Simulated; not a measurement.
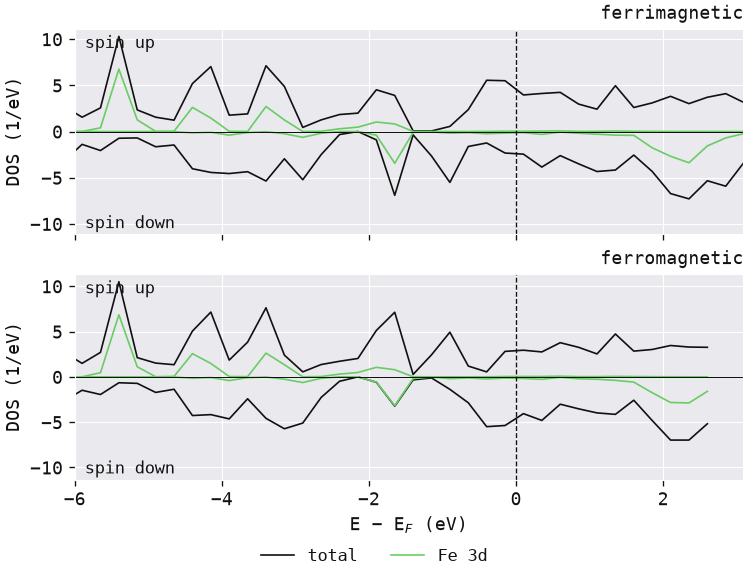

Spin-resolved densities of states of Rb₂Lu₂FeI₂Br₂O₂ (interface cell), 11 atoms in the cell, in two magnetic states on the same cell (spin down negative; each from its own Fermi level). Method: DFT with PBE, PAW plane waves, Ueff = 2.97 eV on Fe d, spin-polarised, 4×4×1 k mesh, 420 eV cutoff, Fermi-Dirac smearing of 0.1 eV.

**How does the magnetic order change the electronic structure?**

Ferrimagnetic: net moment 3.1 μB, local moments 5.1 μB in all, metal; ferromagnetic: net moment 4.2 μB, local moments 4.6 μB in all, metal.

**Which of these states is lowest in energy?**

The two lowest lie within 1 meV an atom, the ferrimagnetic one lower, which is too close to call at this level.

The atoms aren't at rest in this cell (largest force 7.2 eV/Å), so the relaxed material can differ. Spin-orbit coupling is left out, which matters for Lu.

Timing: of two timed runs behind this (inputs of 11 atoms), the shorter took 74 s of wall time and the longer 8.2 min, on 2 threads (processor not recorded). The program was a development build.
